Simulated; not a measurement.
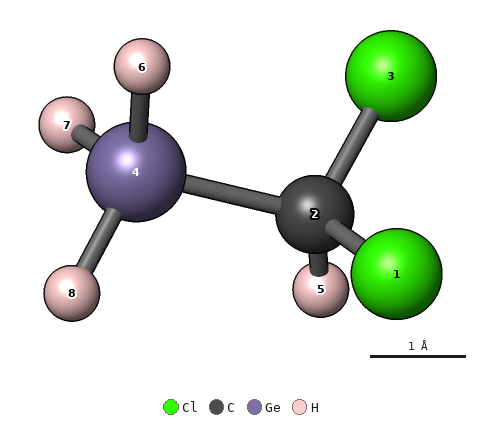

The input geometry (ball-and-stick view, seen at a tilt; atoms are numbered from 1 in the order of the input). Sticks mark near contacts. Bond lengths as drawn: C–Cl 1.80 Å, C–Ge 1.99 Å, C–H 1.11 Å and Ge–H 1.54 to 1.55 Å.

Geometry relaxation, with input and output: CH₄Cl₂Ge

- system: CH₄Cl₂Ge
- method: RKS wB97X-V/def2-SVP

Figures and captions count atoms from 1; the log counts them from 0 in places.

**Input file**
```yaml
crystal:
  periodic: [false, false, false]
  atoms:
    - { symbol: Cl, position_ang: [0.973011, -0.735783, 1.935967] }
    - { symbol: C, position_ang: [0.933755, -0.243368, 0.206603] }
    - { symbol: Cl, position_ang: [1.94398, 1.211418, -0.105957] }
    - { symbol: Ge, position_ang: [-0.948662, 0.127794, -0.334949] }
    - { symbol: H, position_ang: [1.38603, -1.072068, -0.368879] }
    - { symbol: H, position_ang: [-1.448816, 1.299519, 0.537754] }
    - { symbol: H, position_ang: [-0.959106, 0.506483, -1.837372] }
    - { symbol: H, position_ang: [-1.788192, -1.150996, -0.088967] }
basis:
  gaussian: { orbitals: def2-SVP }
hamiltonian:
  xc: { name: wB97X-V }
output:
  forces: true
relax:
  f_tol: 0.003
  max_steps: 120
```

Run on 1 thread of Intel Xeon (Granite Rapids), 64 GiB of memory available, shared host.

Run as:
```bash
dft run input.yaml --threads 1 --pin off --max-ram 2560MiB --backend cpu --events-out ev --progress --plain --runs-dir out
```

**Output**
```
The last accepted step is kept in [file] (removed where the run ends without a failure and the disk answers)
Engine: dft, x86_64-unknown-linux-gnu
Functional definition: wB97X-V
  parameter omega = 0.3/bohr
  parameter cx = 0.167
  parameter cx1 = 0.603
  parameter cx2 = 1.194
  parameter css0 = 0.556
  parameter css1 = -0.257
  parameter cos0 = 1.219
  parameter cos1 = -1.850
  parameter b = 6.0
  parameter c = 0.01
  exchange = spin_sum(e_x_unif_sr(omega)*poly(b97_u_x, 1 - cx, cx1, cx2)) + cx*exact_x_sr(omega) + exact_x_lr(omega)
  correlation = spin_sum(e_c_pw_same_spin*poly(b97_u_same, css0, css1))
      + integral(e_c_pw_opposite_spin*poly(b97_u_opposite, cos0, cos1)) + vv10(b, c)
1069 factors; integrals over basis functions are off by at most 3.5e-4 eV
314 factors; integrals over basis functions are off by at most 4.5e-7 eV
mean field evaluation 1: about -82639.7263 eV, gradient 1.8e1 eV
mean field evaluation 2: about -82640.1140 eV, gradient 1.4e1 eV
mean field evaluation 4: about -82640.3853 eV, gradient 7.1e-1 eV
mean field evaluation 8: about -82640.4044 eV, gradient 9.9e-3 eV
mean field -82640.40436947 eV, -3036.9788448999 hartree, gradient 3.7e-5 eV, S^2 0.000000; 0 other end points of the search recorded, 0 dependent functions left out
the calculation of the forces begins
reference -82640.40436795 eV, -3036.9788448442 hartree; 38, 38 occupied and 64, 64 virtual orbitals, 1069 factors
relax step   1: F+E_penalty+E_count = -82640.40436947 eV  Δ(F+E_penalty+E_count) = +0.000e0 eV  max|allowed force component| = 3.855e-1 eV/Å  Δτ_max = 0.0000 Å  (26 SCF iters, accepted)
these checks for a lower state are left out or cut short: starts, cluster_reference, orbital_swaps, neighbouring_geometries, increment
1069 factors; integrals over basis functions are off by at most 3.4e-4 eV
314 factors; integrals over basis functions are off by at most 4.4e-7 eV
mean field evaluation 16: about -82640.3966 eV, gradient 1.7e0 eV
mean field -82640.41931723 eV, -3036.9793942202 hartree, gradient 6.6e-5 eV, S^2 0.000000; 0 other end points of the search recorded, 0 dependent functions left out
the calculation of the forces begins
reference -82640.41931572 eV, -3036.9793941647 hartree; 38, 38 occupied and 64, 64 virtual orbitals, 1069 factors
relax step   2: F+E_penalty+E_count = -82640.41931723 eV  Δ(F+E_penalty+E_count) = -1.495e-2 eV  max|allowed force component| = 1.540e-1 eV/Å  Δτ_max = 0.0219 Å  (29 SCF iters, accepted)
these checks for a lower state are left out or cut short: starts, cluster_reference, orbital_swaps, neighbouring_geometries, increment
1069 factors; integrals over basis functions are off by at most 3.4e-4 eV
314 factors; integrals over basis functions are off by at most 4.4e-7 eV
mean field -82640.42117563 eV, -3036.9794625149 hartree, gradient 6.5e-5 eV, S^2 0.000000; 0 other end points of the search recorded, 0 dependent functions left out
the calculation of the forces begins
reference -82640.42117412 eV, -3036.9794624594 hartree; 38, 38 occupied and 64, 64 virtual orbitals, 1069 factors
relax step   3: F+E_penalty+E_count = -82640.42117563 eV  Δ(F+E_penalty+E_count) = -1.858e-3 eV  max|allowed force component| = 5.438e-2 eV/Å  Δτ_max = 0.0105 Å  (30 SCF iters, accepted)
these checks for a lower state are left out or cut short: starts, cluster_reference, orbital_swaps, neighbouring_geometries, increment
1069 factors; integrals over basis functions are off by at most 3.4e-4 eV
314 factors; integrals over basis functions are off by at most 4.4e-7 eV
mean field -82640.42138827 eV, -3036.9794703293 hartree, gradient 1.7e-5 eV, S^2 0.000000; 0 other end points of the search recorded, 0 dependent functions left out
the calculation of the forces begins
reference -82640.42138676 eV, -3036.9794702738 hartree; 38, 38 occupied and 64, 64 virtual orbitals, 1069 factors
relax step   4: F+E_penalty+E_count = -82640.42138827 eV  Δ(F+E_penalty+E_count) = -2.126e-4 eV  max|allowed force component| = 6.096e-3 eV/Å  Δτ_max = 0.0038 Å  (25 SCF iters, accepted)
these checks for a lower state are left out or cut short: starts, cluster_reference, orbital_swaps, neighbouring_geometries, increment
1069 factors; integrals over basis functions are off by at most 3.4e-4 eV
314 factors; integrals over basis functions are off by at most 4.4e-7 eV
mean field evaluation 32: about -82640.4040 eV, gradient 1.1e-1 eV
mean field -82640.42140051 eV, -3036.9794707794 hartree, gradient 4.2e-5 eV, S^2 0.000000; 0 other end points of the search recorded, 0 dependent functions left out
the calculation of the forces begins
reference -82640.42139900 eV, -3036.9794707239 hartree; 38, 38 occupied and 64, 64 virtual orbitals, 1069 factors
relax step   5: F+E_penalty+E_count = -82640.42140051 eV  Δ(F+E_penalty+E_count) = -1.225e-5 eV  max|allowed force component| = 2.089e-3 eV/Å  Δτ_max = 0.0015 Å  (22 SCF iters, accepted)
```

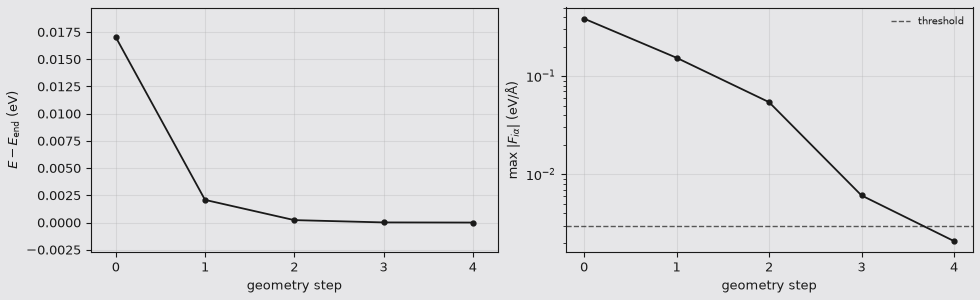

Progress of the relaxation, step by step (the first geometry is step 0 here and step 1 in the log).

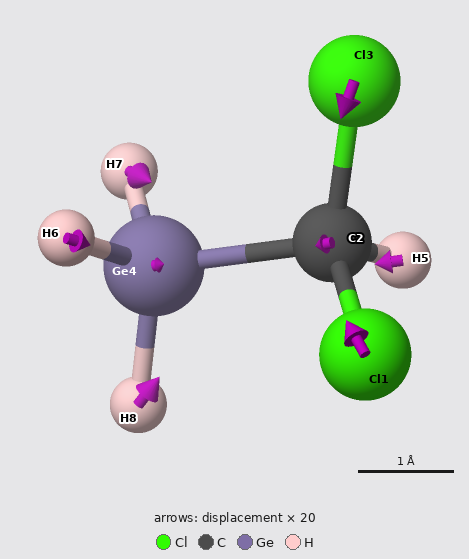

The starting structure with the displacements as pink arrows, magnified 20 times (ball-and-stick view, seen at a tilt). The two geometries are laid on each other by the best rigid fit. After 4 geometry steps the energy has fallen by 0.017 eV. Largest force component: 0.39 eV/Å at the start, 0.0021 eV/Å at the end. Cl1 moves most after the best rigid fit: 0.023 Å. By element the largest moves are Cl 0.023 Å, H 0.021 Å, C 0.011 Å, Ge 0.006 Å. Distances before and after: C2–Ge4 1.994 → 1.977 Å, C2–Cl3 1.799 → 1.782 Å, Ge4–H7 1.549 → 1.534 Å, Ge4–H6 1.544 → 1.530 Å. (Atoms are counted from 1 in the order of the input.)

```
1069 factors; integrals over basis functions are off by at most 3.4e-4 eV
314 factors; integrals over basis functions are off by at most 4.4e-7 eV
mean field -82640.42140051 eV, -3036.9794707794 hartree, gradient 4.2e-5 eV, S^2 0.000000; 1 other end points of the search recorded, 0 dependent functions left out
the calculation of the forces begins
reference -82640.42139900 eV, -3036.9794707239 hartree; 38, 38 occupied and 64, 64 virtual orbitals, 1069 factors
Total energy: -82640.42139900 eV, -3036.9794707239 hartree
Atom 0 at     0.969941    -0.721359     1.918430 Å, force     0.000098     0.000110     0.000431 eV/Å
Atom 1 at     0.924064    -0.243091     0.202257 Å, force     0.000335     0.001551     0.001613 eV/Å
Atom 2 at     1.928607     1.197852    -0.098894 Å, force     0.000249     0.000284     0.000041 eV/Å
Atom 3 at    -0.942913     0.127442    -0.332523 Å, force    -0.002048     0.001581     0.000526 eV/Å
Atom 4 at     1.371733    -1.067219    -0.369066 Å, force    -0.000757    -0.001914    -0.002089 eV/Å
Atom 5 at    -1.440328     1.287202     0.533081 Å, force     0.000144    -0.000532    -0.000323 eV/Å
Atom 6 at    -0.948343     0.503544    -1.820173 Å, force     0.000945    -0.000577     0.000024 eV/Å
Atom 7 at    -1.770761    -1.141373    -0.088911 Å, force     0.001034    -0.000504    -0.000221 eV/Å
Dipole moment:    -0.201960    -0.160552    -0.248706 e Å
```

**Trajectory as extended XYZ (Å, eV, eV/Å), 5 frames, from step=1 to step=5**
```
8
Properties=species:S:1:pos:R:3:forces:R:3 step=1 energy=-82640.40437
Cl    0.9730   -0.7358    1.9360    0.0247   0.1706  -0.3855
C     0.9338   -0.2434    0.2066    0.0064  -0.0097  -0.0076
Cl    1.9440    1.2114   -0.1060   -0.2237  -0.3284   0.1386
Ge   -0.9487    0.1278   -0.3349    0.0263   0.0145   0.0258
H     1.3860   -1.0721   -0.3689   -0.0898   0.1981   0.1480
H    -1.4488    1.2995    0.5378    0.0789  -0.1897  -0.1405
H    -0.9591    0.5065   -1.8374    0.0203  -0.0660   0.2564
H    -1.7882   -1.1510   -0.0890    0.1569   0.2106  -0.0352
8
Properties=species:S:1:pos:R:3:forces:R:3 step=2 energy=-82640.41932
Cl    0.9704   -0.7196    1.9215   -0.0217   0.0061  -0.1458
C     0.9225   -0.2492    0.1955    0.1038   0.1088   0.1540
Cl    1.9291    1.2018   -0.0944   -0.0855  -0.1206  -0.0142
Ge   -0.9475    0.1293   -0.3330    0.0553  -0.0349  -0.0079
H     1.3814   -1.0726   -0.3711   -0.0527   0.0452   0.0182
H    -1.4424    1.2906    0.5336    0.0169  -0.0199  -0.0110
H    -0.9488    0.5042   -1.8217   -0.0137  -0.0026   0.0150
H    -1.7727   -1.1416   -0.0861   -0.0024   0.0180  -0.0082
8
Properties=species:S:1:pos:R:3:forces:R:3 step=3 energy=-82640.42118
Cl    0.9686   -0.7221    1.9198   -0.0040   0.0151  -0.0544
C     0.9225   -0.2435    0.2011    0.0538   0.0261   0.0504
Cl    1.9278    1.2004   -0.0983   -0.0331  -0.0444   0.0079
Ge   -0.9434    0.1268   -0.3334    0.0071   0.0001   0.0039
H     1.3729   -1.0667   -0.3691    0.0004  -0.0054  -0.0046
H    -1.4353    1.2863    0.5332   -0.0161   0.0190   0.0108
H    -0.9497    0.5022   -1.8201    0.0012   0.0051  -0.0176
H    -1.7715   -1.1403   -0.0890   -0.0093  -0.0157   0.0036
8
Properties=species:S:1:pos:R:3:forces:R:3 step=4 energy=-82640.42139
Cl    0.9688   -0.7221    1.9181    0.0026   0.0019   0.0003
C     0.9240   -0.2434    0.2019    0.0052   0.0039   0.0061
Cl    1.9275    1.1985   -0.0988    0.0012  -0.0009   0.0026
Ge   -0.9427    0.1274   -0.3325   -0.0049  -0.0016  -0.0041
H     1.3731   -1.0670   -0.3689   -0.0037  -0.0037  -0.0051
H    -1.4389    1.2876    0.5331   -0.0012   0.0013   0.0010
H    -0.9487    0.5029   -1.8202    0.0009   0.0007  -0.0014
H    -1.7711   -1.1409   -0.0884   -0.0001  -0.0016   0.0006
8
Properties=species:S:1:pos:R:3:forces:R:3 step=5 energy=-82640.42140
Cl    0.9699   -0.7214    1.9184    0.0001   0.0001   0.0004
C     0.9241   -0.2431    0.2023    0.0003   0.0016   0.0016
Cl    1.9286    1.1979   -0.0989    0.0002   0.0003   0.0000
Ge   -0.9429    0.1274   -0.3325   -0.0020   0.0016   0.0005
H     1.3717   -1.0672   -0.3691   -0.0008  -0.0019  -0.0021
H    -1.4403    1.2872    0.5331    0.0001  -0.0005  -0.0003
H    -0.9483    0.5035   -1.8202    0.0009  -0.0006   0.0000
H    -1.7708   -1.1414   -0.0889    0.0010  -0.0005  -0.0002
```

**Summary**

```json
{"quantity": "outcome", "value": "converged"}
{"quantity": "total energy", "value": "−82640.4214 eV"}
{"quantity": "mean-field energy", "value": "−82640.4214 eV"}
{"quantity": "largest force (length of the vector) at the end", "value": "0.003 eV/Å"}
{"quantity": "wall time", "value": "43 s"}
{"quantity": "peak memory", "value": "0.35 GiB"}
```
